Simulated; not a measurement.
# Electrostatic potential of Sr(110)

A slab of Sr(110) between vacuum on both sides (r²SCAN, 8 × 12 k-points in the plane). The curve is the electrostatic potential energy of an electron, averaged over planes parallel to the surface; zero is the Fermi level.

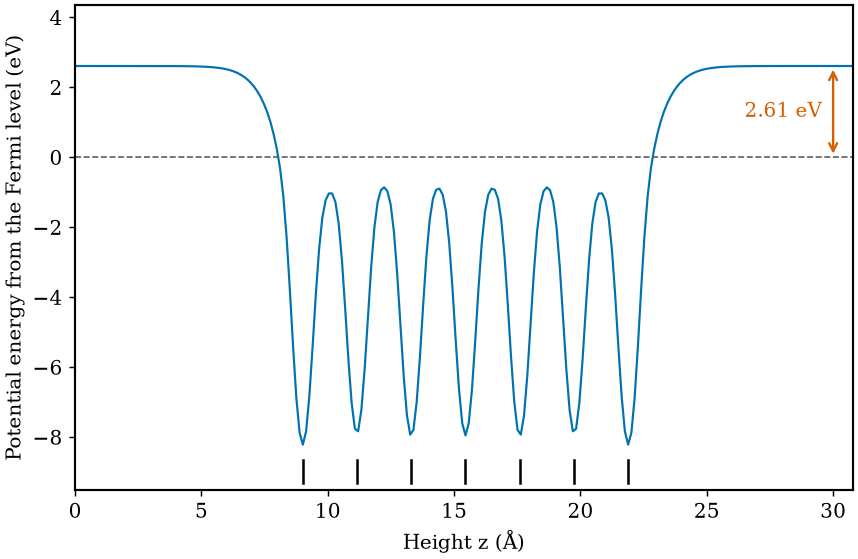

Away from the slab the potential is flat, and its height above the Fermi level is the work function: 2.61 eV on both faces. The ticks at the foot mark the seven atomic layers, 12.9 Å from the first to the last. Near the atoms the curve depends on how their cores are smoothed; only its flat parts count here. With so few layers the work function can still change by about a tenth of an eV as the slab grows.

Values given without a source come from calculations.

Cost of the run (SCF, r2SCAN, Sr, 7 atoms, k-mesh 8×12×1, cutoff 500 eV): 2.2 min of wall time on 4 threads of Arm Neoverse V1, shared host.
